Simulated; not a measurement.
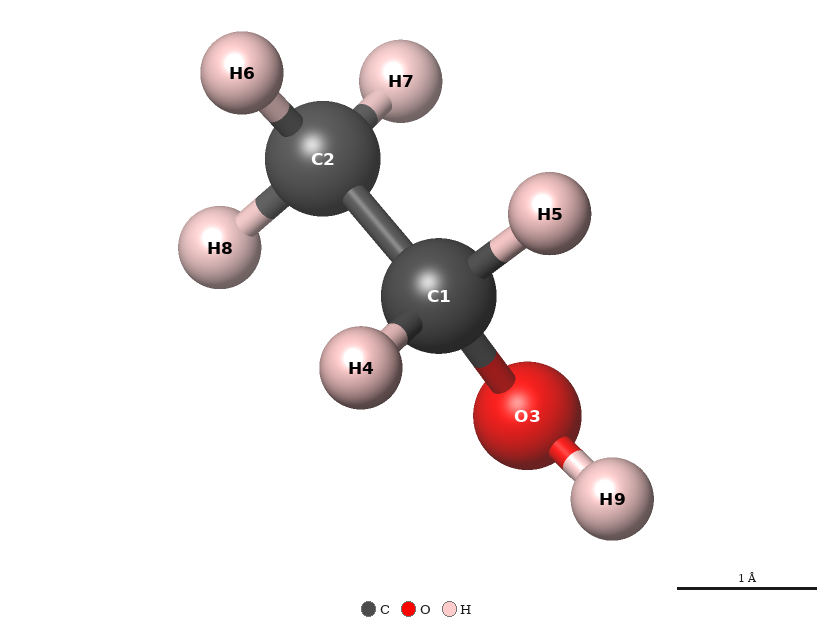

The picture comes from a calculation with the program.

Atoms carry their numbers in the input. Geometry: a fixed input geometry, not necessarily a minimum.

Give the bond lengths.

| bond | length (Å) | order |
| --- | --- | --- |
| C1–C2 | 1.502 | single |
| C1–O3 | 1.386 | single |
| C1–H4 | 1.125 | single |
| C1–H5 | 1.151 | single |
| C2–H6 | 1.055 | single |
| C2–H7 | 1.080 | single |
| C2–H8 | 1.128 | single |
| O3–H9 | 0.995 | single |
